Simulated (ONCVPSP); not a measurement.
# Hafnium: generating and testing an ONCV potential

Task: generate the file, and judge it by its errors in other configurations, its logarithmic derivatives, its ghosts and its cutoff.

The numbers are computed with ONCVPSP 4.0.1.1 (patched build) (PBEsol, scalar-relativistic, spin-unpolarised reference atom).

## 1. The atom and the settings

The settings as typed:

```json
{
 "element": "hafnium (Hf, Z = 72)",
 "type": "optimised norm-conserving Vanderbilt (ONCV)",
 "frozen core": "[Kr] 4d10",
 "valence charge": "26",
 "reference configuration": "4f14 5s2 5p6 5d2 6s2",
 "partial waves": "5s+6s: rc 2.00 bohr, ncon 4, nbas 8, qcut 5.1 1/bohr, 2 projectors; 5p: rc 1.65 bohr, ncon 4, nbas 7, qcut 7.5 1/bohr, 2 projectors, debl 1.7 Ha; 5d: rc 2.40 bohr, ncon 4, nbas 8, qcut 7.5 1/bohr, 3 projectors, debl 0.8 Ha; 4f: rc 1.00 bohr, ncon 5, nbas 10, qcut 15.8 1/bohr, local",
 "local potential": "the f channel",
 "core correction": "Teter function, fcfact 3.25, rcfact 1.55"
}
```

The nodes and maxima of the atom's own shells, from an earlier all-electron run, set the scale for the radii.

All-electron outer shells of the reference configuration (PBEsol, scalar-relativistic, ld1.x):

```
shell  level (eV)  outermost node (bohr)  outermost maximum (bohr)
   4d     -206.51                   0.23                      0.47
   5s      -67.04                   0.55                      1.01
   5p      -35.59                   0.60                      1.16
   4f      -16.86                      –                      0.45
   6s       -5.13                   1.37                      2.89
   5d       -2.71                   0.67                      1.69
   6p       -1.37                   1.66                      4.05
```

## 2. Generating the potential

Hf.dat reads:

```
# ATOM AND REFERENCE CONFIGURATION
# atsym  z   nc   nv     iexc    psfile
  Hf 72.00    9    5  -116133      upf
#
#   n    l    f
    1    0    2.00
    2    0    2.00
    2    1    6.00
    3    0    2.00
    3    1    6.00
    3    2   10.00
    4    0    2.00
    4    1    6.00
    4    2   10.00
    4    3   14.00
    5    0    2.00
    5    1    6.00
    5    2    2.00
    6    0    2.00
#
# PSEUDOPOTENTIAL AND OPTIMIZATION
# lmax
    3
#
#   l,   rc,      ep,       ncon, nbas, qcut
    0    2.00    0.00    4    8    5.10
    1    1.65    0.00    4    7    7.50
    2    2.40    0.00    4    8    7.50
    3    1.00    0.00    5   10   15.80
#
# LOCAL POTENTIAL
# lloc, lpopt,  rc(5),   dvloc0
    3    5    1.00    0.00
#
# VANDERBILT-KLEINMAN-BYLANDER PROJECTORs
# l, nproj, debl
    0    2    1.10
    1    2    1.70
    2    3    0.80
    3    0    2.40
#
# MODEL CORE CHARGE
# icmod, fcfact, rcfact
    3    3.25    1.55
#
# LOG DERIVATIVE ANALYSIS
# epsh1, epsh2, depsh
   -4.00    5.00    0.02
#
# OUTPUT GRID
# rlmax, drl
    6.00    0.01
#
# TEST CONFIGURATIONS
# ncnf
    4
# nvcnf
#   n    l    f
    5
    4    3   14.00
    5    0    2.00
    5    1    6.00
    5    2    2.00
    6    0    1.00
#
    5
    4    3   14.00
    5    0    2.00
    5    1    6.00
    5    2    2.00
    6    0    0.00
#
    5
    4    3   14.00
    5    0    2.00
    5    1    6.00
    5    2    1.00
    6    0    0.00
#
    5
    4    3   14.00
    5    0    2.00
    5    1    6.00
    5    2    2.00
    6    0    1.50
#
```

Launch:

```
$ oncvpsp.x < Hf.dat > Hf.out
```

Output in Hf.out (without the consistency checks and plot data):

```text
ONCVPSP  (Optimized Norm-Conservinng Vanderbilt PSeudopotential)
scalar-relativistic version 4.0.1.1, modified

#   n    l    f        energy (Ha)
    1    0    2.00    -2.3983972E+03
    2    0    2.00    -4.1018111E+02
    2    1    6.00    -3.6018756E+02
    3    0    2.00    -9.3452265E+01
    3    1    6.00    -7.8519957E+01
    3    2   10.00    -6.0845255E+01
    4    0    2.00    -1.8815769E+01
    4    1    6.00    -1.3916936E+01
    4    2   10.00    -7.5891446E+00
    4    3   14.00    -6.1959107E-01
    5    0    2.00    -2.4637216E+00
    5    1    6.00    -1.3078983E+00
    5    2    2.00    -9.9752009E-02
    6    0    2.00    -1.8856159E-01

Reference configufation results
  iterations    33
  all-electron total energy (Ha)   -1.50736617D+04

Begin loop to  construct optimized pseudo wave functions
and semi-local pseudopoentials for all angular momenta

Calculating optimized projector #   1

 for l=   0

    Fraction of norm inside rc  0.974394
    Optimizing pswf for qcut=   5.09 a_B^-1,  ecut=  12.96 Ha
    Residual kinetic energy error=  5.30D-05 Ha

    Energy error per electron        Cutoff
         Ha          eV             Ha
         0.01000     0.27211        4.11
         0.00100     0.02721        8.62
         0.00010     0.00272       12.01
         0.00001     0.00027       39.68

Calculating optimized projector #   2

 for l=   0

    Fraction of norm inside rc  0.085981
    Optimizing pswf for qcut=   5.09 a_B^-1,  ecut=  12.96 Ha
    Residual kinetic energy error=  1.08D-04 Ha

    Energy error per electron        Cutoff
         Ha          eV             Ha
         0.01000     0.27211        3.53
         0.00100     0.02721        9.09
         0.00010     0.00272       13.50
         0.00001     0.00027       47.51

   Wellstate for l =  1  n =  6
     eigenvalue =   0.3921
     asymptotic potential =   0.8921
     half-point radius =  3.2930

Calculating optimized projector #   1

 for l=   1

    Fraction of norm inside rc  0.775770
    Optimizing pswf for qcut=   7.51 a_B^-1,  ecut=  28.17 Ha
    Residual kinetic energy error=  1.54D-05 Ha

    Energy error per electron        Cutoff
         Ha          eV             Ha
         0.01000     0.27211       13.62
         0.00100     0.02721       20.75
         0.00010     0.00272       25.05
         0.00001     0.00027       32.92

Calculating optimized projector #   2

 for l=   1

    Fraction of norm inside rc  0.100142
    Optimizing pswf for qcut=   7.51 a_B^-1,  ecut=  28.17 Ha
    Residual kinetic energy error=  1.77D-05 Ha

    Energy error per electron        Cutoff
         Ha          eV             Ha
         0.01000     0.27211        7.61
         0.00100     0.02721       19.92
         0.00010     0.00272       25.08
         0.00001     0.00027       31.00

   Wellstate for l =  2  n =  6
     eigenvalue =   0.7002
     asymptotic potential =   1.2002
     half-point radius =  4.1812

   Wellstate for l =  2  n =  7
     eigenvalue =   1.5002
     asymptotic potential =   2.0002
     half-point radius =  4.7910

Calculating optimized projector #   1

 for l=   2

    Fraction of norm inside rc  0.561130
    Optimizing pswf for qcut=   7.50 a_B^-1,  ecut=  28.12 Ha
    Residual kinetic energy error=  2.70D-09 Ha

    Energy error per electron        Cutoff
         Ha          eV             Ha
         0.01000     0.27211        9.07
         0.00100     0.02721       12.80
         0.00010     0.00272       16.29
         0.00001     0.00027       19.33

Calculating optimized projector #   2

 for l=   2

    Fraction of norm inside rc  0.230167
    Optimizing pswf for qcut=   7.50 a_B^-1,  ecut=  28.12 Ha
    Residual kinetic energy error=  1.95D-09 Ha

    Energy error per electron        Cutoff
         Ha          eV             Ha
         0.01000     0.27211        9.71
         0.00100     0.02721       13.28
         0.00010     0.00272       16.69
         0.00001     0.00027       19.63

Calculating optimized projector #   3

 for l=   2

    Fraction of norm inside rc  0.150324
    Optimizing pswf for qcut=   7.50 a_B^-1,  ecut=  28.12 Ha
    Residual kinetic energy error=  1.33D-09 Ha

    Energy error per electron        Cutoff
         Ha          eV             Ha
         0.01000     0.27211       10.01
         0.00100     0.02721       13.49
         0.00010     0.00272       16.76
         0.00001     0.00027       19.55

Calculating optimized projector #   1

 for l=   3

    Fraction of norm inside rc  0.845912
    Optimizing pswf for qcut=  15.79 a_B^-1,  ecut= 124.65 Ha
    Residual kinetic energy error=  1.23D-03 Ha

    Energy error per electron        Cutoff
         Ha          eV             Ha
         0.01000     0.27211      110.82
         0.00100     0.02721      127.79
         0.00010     0.00272      394.89
         0.00001     0.00027      443.52

Construct Vanderbilt / Kleinmman-Bylander projectors

B matrix Hermiticity error, ll=   0
   1   2    2.5582E-04

  Orthonormal projector coefficients  3.6896E+01  1.8300E+00

B matrix Hermiticity error, ll=   1
   1   2    2.4096E-04

  Orthonormal projector coefficients  2.8909E+01  1.5028E+00

B matrix Hermiticity error, ll=   2
   1   2    6.6185E-05
   1   3   -1.0515E-04
   2   3    5.5301E-05

  Orthonormal projector coefficients  2.1694E+01  9.7761E-01  9.1422E-02

Model core correction analysis
  based on d2Exc/dn_idn_j

d2excae - all-electron derivatives

   -2.251748D-02   -1.172986D-02   -8.477313D-03   -2.550088D-03
   -9.247658D-04
   -1.172969D-02   -2.676219D-02   -2.345132D-02   -8.438637D-03
   -1.568960D-03
   -8.477188D-03   -2.345130D-02   -2.393889D-02   -1.222926D-02
   -2.889751D-03
   -2.550040D-03   -8.438623D-03   -1.222917D-02   -1.787569D-02
   -1.601022D-02
   -9.247379D-04   -1.568901D-03   -2.889508D-03   -1.600630D-02
   -2.516038D-02

d2excps - pseudofunction derivatives with no core correction

   -4.182320D-02   -2.133204D-02   -1.118595D-02   -2.845820D-03
   -1.632957D-03
   -2.133212D-02   -2.462113D-02   -2.153053D-02   -8.023765D-03
   -1.598863D-03
   -1.118587D-02   -2.153031D-02   -2.475455D-02   -1.256093D-02
   -2.772505D-03
   -2.845781D-03   -8.023704D-03   -1.256086D-02   -1.792678D-02
   -1.599949D-02
   -1.632947D-03   -1.598580D-03   -2.772259D-03   -1.599557D-02
   -2.516291D-02

rms 2nd derivative error    4.842298E-03

rmatch, rhocmatch    0.6140   78.3903

Teter function model core charge with specified parameters

d2excps - pseudofunction derivatives with core correction

   -2.697059D-02   -1.484376D-02   -8.951816D-03   -2.539763D-03
   -1.115865D-03
   -1.484371D-02   -1.961992D-02   -1.946967D-02   -7.719927D-03
   -1.221434D-03
   -8.951693D-03   -1.946945D-02   -2.353091D-02   -1.239334D-02
   -2.636297D-03
   -2.539716D-03   -7.719855D-03   -1.239326D-02   -1.791713D-02
   -1.597746D-02
   -1.115838D-03   -1.221360D-03   -2.636050D-03   -1.597354D-02
   -2.513337D-02

rms 2nd derivative error    2.227969E-03

Pseudoatom total energy -300.248506

Diagnostic tests using Vanderbilt-Kleinman-Bylander pseudopotentials
  1 or more projectors used as specified by nproj input data

   l    rcore       rmatch      e in        delta e   norm test  slope test

   0   2.0072108   2.0681540  -2.4637216   0.0000020   1.0001875   1.0001729
   0   2.0072108   2.0681540  -0.1885616   0.0000017   1.0000266   1.0000212

   1   1.6575155   1.7078413  -1.3078983  -0.0000048   1.0001385   1.0001544
   1   1.6575155   1.7078413   0.3921017   0.0000112   1.0003393   1.0003393

   2   2.4017755   2.4746986  -0.0997520   0.0000016   1.0000473   1.0000616
   2   2.4017755   2.4746986   0.7002480   0.0000030   1.0001682   1.0001682
   2   2.4017755   2.4746986   1.5002480   0.0000170   1.0001947   1.0001947

   3   1.0028298   1.0332779  -0.6195911   0.0000053   1.0000042   0.9999972

 Testing for bound ghosts
   n   l    E NL Schr. Eq   E Basis Diag.   E Cutoff

       0                      -22.141017     65.81  WARNING - GHOST(-)
   1   0       -2.463720       -2.452142     65.81
   2   0       -0.188560       -0.162697     65.81

       1                       -8.270774     81.13  WARNING - GHOST(-)
   2   1       -1.307903       -1.302410     81.13

   3   2       -0.099750       -0.096093     76.76

 Testing for highly-localized positive-energy ghosts
       l    <radius>/rc     E Basis Diag.   E Cutoff

       2        0.407686        6.457125     76.76  WARNING - GHOST(+)

Test configuration 0

   n   l     f        eae           eps        diff
   1   0  2.0000-2398.39720691
   2   0  2.0000 -410.18110614
   2   1  6.0000 -360.18756294
   3   0  2.0000  -93.45226497
   3   1  6.0000  -78.51995669
   3   2 10.0000  -60.84525458
   4   0  2.0000  -18.81576898
   4   1  6.0000  -13.91693594
   4   2 10.0000   -7.58914458
   4   3 14.0000   -0.61959107   -0.61958575    5.32D-06
   5   0  2.0000   -2.46372161   -2.46371963    1.98D-06
   5   1  6.0000   -1.30789827   -1.30790302   -4.75D-06
   5   2  2.0000   -0.09975201   -0.09975044    1.57D-06
   6   0  2.0000   -0.18856159   -0.18855991    1.68D-06

    Total energies and differences
      AE_ref= -1.50736617D+04  AE_tst= -1.50736617D+04  dif=  0.00D+00
      PS_ref= -3.00248506D+02  PS_tst= -3.00248506D+02  dif=  5.68D-14
      PSP excitation error= -5.68D-14

Test configuration 1

   n   l     f        eae           eps        diff
   1   0  2.0000-2398.65458999
   2   0  2.0000 -410.43690536
   2   1  6.0000 -360.44342818
   3   0  2.0000  -93.70801255
   3   1  6.0000  -78.77570859
   3   2 10.0000  -61.10092835
   4   0  2.0000  -19.07156123
   4   1  6.0000  -14.17270691
   4   2 10.0000   -7.84482118
   4   3 14.0000   -0.87514208   -0.87714445   -2.00D-03
   5   0  2.0000   -2.71923942   -2.72000497   -7.66D-04
   5   1  6.0000   -1.56379413   -1.56366348    1.31D-04
   5   2  2.0000   -0.33990324   -0.33974890    1.54D-04
   6   0  1.0000   -0.40451831   -0.40462669   -1.08D-04

    Total energies and differences
      AE_ref= -1.50736617D+04  AE_tst= -1.50733674D+04  dif=  2.94D-01
      PS_ref= -3.00248506D+02  PS_tst= -2.99954031D+02  dif=  2.94D-01
      PSP excitation error= -1.50D-04

Test configuration 2

   n   l     f        eae           eps        diff
   1   0  2.0000-2398.95594045
   2   0  2.0000 -410.73604171
   2   1  6.0000 -360.74267245
   3   0  2.0000  -94.00663328
   3   1  6.0000  -79.07433985
   3   2 10.0000  -61.39951363
   4   0  2.0000  -19.37032876
   4   1  6.0000  -14.47149218
   4   2 10.0000   -8.14353910
   4   3 14.0000   -1.17359152   -1.17851055   -4.92D-03
   5   0  2.0000   -3.01755894   -3.01934054   -1.78D-03
   5   1  6.0000   -1.86120774   -1.86093311    2.75D-04
   5   2  2.0000   -0.61348959   -0.61312220    3.67D-04

    Total energies and differences
      AE_ref= -1.50736617D+04  AE_tst= -1.50728469D+04  dif=  8.15D-01
      PS_ref= -3.00248506D+02  PS_tst= -2.99433165D+02  dif=  8.15D-01
      PSP excitation error= -5.26D-04

Test configuration 3

psatom: WARNING lschvkbb convergence error n,l,iter=   3   2   4
ea(ii),et,emin,emax -1.089810E-01 -1.198791E-01 -1.198791E-01 -1.198791E-01
run_config: WARNING for fully non-local PS atom, stg. 1
 WARNING no output for configuration 4

Test configuration 4

   n   l     f        eae           eps        diff
   1   0  2.0000-2398.51960711
   2   0  2.0000 -410.30278306
   2   1  6.0000 -360.30926801
   3   0  2.0000  -93.57397114
   3   1  6.0000  -78.64166429
   3   2 10.0000  -60.96691902
   4   0  2.0000  -18.93748745
   4   1  6.0000  -14.03863943
   4   2 10.0000   -7.71079796
   4   3 14.0000   -0.74119873   -0.74210626   -9.08D-04
   5   0  2.0000   -2.58532852   -2.58568616   -3.58D-04
   5   1  6.0000   -1.42982955   -1.42976975    5.98D-05
   5   2  2.0000   -0.21485689   -0.21478638    7.05D-05
   6   0  1.5000   -0.29337683   -0.29342061   -4.38D-05

    Total energies and differences
      AE_ref= -1.50736617D+04  AE_tst= -1.50735416D+04  dif=  1.20D-01
      PS_ref= -3.00248506D+02  PS_tst= -3.00128323D+02  dif=  1.20D-01
      PSP excitation error= -5.42D-05
```

Run time: 4.4 s. Hardware: 1 thread of Intel Xeon 6975P-C, shared host.

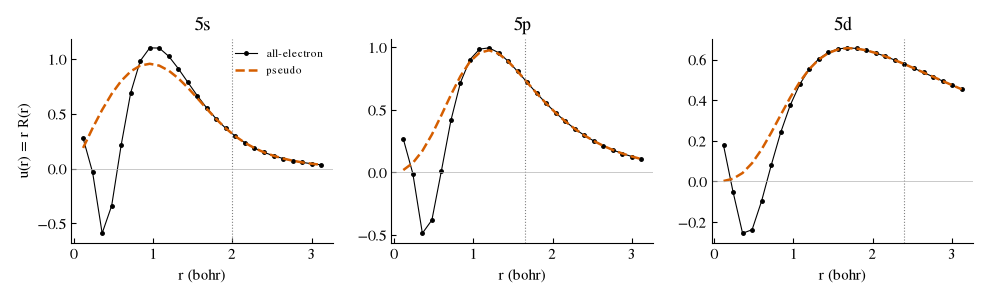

Bound waves of the atom and their pseudo partners (5s, 5p, 5d), with the matching radii dotted. The curves join 26 sampled radii, too few to resolve the innermost nodes.

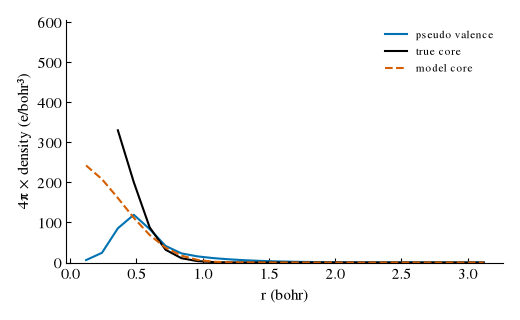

Valence density, true core and model core. The true core is left out near the nucleus, where the program caps it.

## 3. The configuration tests of the same run

1 test gave no usable energy difference (4f14 5s2 5p6 5d1 6s0).

Energies count from the reference configuration 4f14 5s2 5p6 5d2 6s2; the error is all-electron less pseudo.

```csv
valence configuration,charge,ΔE all-electron (eV),error AE − PS (meV)
4f14 5s2 5p6 5d2 6s1,+1,8.009,-4.1
4f14 5s2 5p6 5d2 6s0,+2,22.172,-14
4f14 5s2 5p6 5d2 6s1.5,+0.5,3.269,-1.5
```

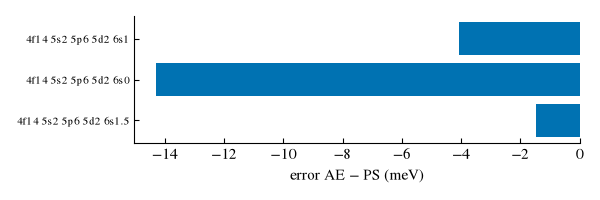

Error of the potential in each test configuration.

## 4. Does it scatter like the atom?

Taken from the files of the generation run. The phase is arctan(r·R′/R) of the radial function R, unwrapped, with energies in Ha. A pole is an energy at which the radial function vanishes at the test radius. The pseudo phase is shifted by a multiple of π to meet the all-electron one at the reference energy. Levels narrower than the energy grid can be missing from the poles. The last column is the largest difference on the grid between −0.5 and +0.5 Ha.

| channel | radius (bohr) | reference (Ha) | poles AE | poles PS | window around the reference with phases within 0.05 rad (Ha) | largest difference near zero (rad) |
| --- | --- | --- | --- | --- | --- | --- |
| s | 2.03 | -0.19 | -2.29, 3.89 | -2.29, 3.32 | below 3.5 | 0.002 |
| p | 1.68 | -1.31 | -0.12 | -0.12 | the whole range | 0.000 |
| d | 2.43 | -0.10 | 0.47, 4.45 | 0.47, 4.45 | the whole range | 0.000 |
| f | 1.01 | -0.62 | 0.57 | 0.73 | -1.4 to 1.3 | 0.019 |

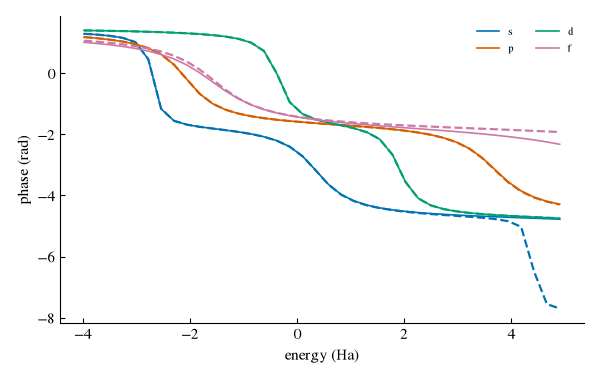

Phases by channel: all-electron solid, pseudo dashed.

## 5. Plane-wave cutoff and ghosts

From the same output: the cutoffs (Ha) at which the residual kinetic energy of the hardest occupied pseudo-wave falls to 1 and 0.1 mHa per electron are 128 Ha and 395 Ha.

The program's own ghost test: GHOST(-) flagged for s at -602.5 eV, p at -225.1 eV; GHOST(+) flagged for d at 175.7 eV.

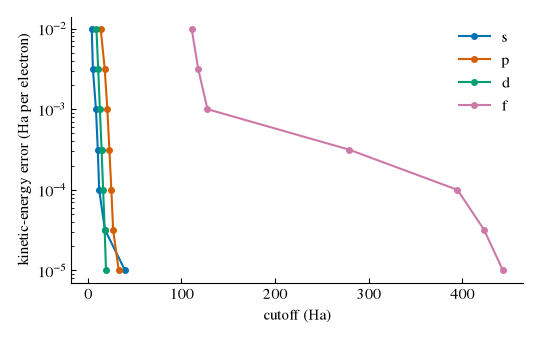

Convergence profile of the first projector's wave in each channel.

## 6. Results

| quantity | value |
| --- | --- |
| cutoffs for 1 and 0.1 mHa per electron, occupied waves | 128 Ha and 395 Ha |
| bound ghosts | s at -602.49 eV, p at -225.06 eV |
| GHOST(+) flags | d at 176 eV |
| largest test error (AE − PS) | -14 meV, for 4f14 5s2 5p6 5d2 6s0 (1 test unsolved) |
| largest phase difference near zero energy, channels read | 0.019 rad |
| rms error of d²Exc/dn², without and with the model core | 4.84 and 2.23 mHa |

**Reading.** A bound ghost (s, p) makes it unfit for use: electrons can fall into a state that the atom doesn't have. The worst unpolarised test, 4f14 5s2 5p6 5d2 6s0, is off by 14 meV on 22.2 eV; by total energies transferability rates as good where solved. Atomic tests can pass in spite of a ghost, since they solve only for the levels asked. Of the tests 1 gave no usable energy difference, which is a warning in itself. It counts as very hard, with 128 Ha needed at the looser tolerance. The tighter tolerance needs 395 Ha, and converged work needs a cutoff nearer that. At the looser tolerance the 4f wave is the slowest; 5p needs 21 Ha. Near zero energy the phases of the channels with partial waves agree within 0.019 rad. The program also flags highly localised states, GHOST(+) (d). These are tests on the free atom; a crystal test is still owed.
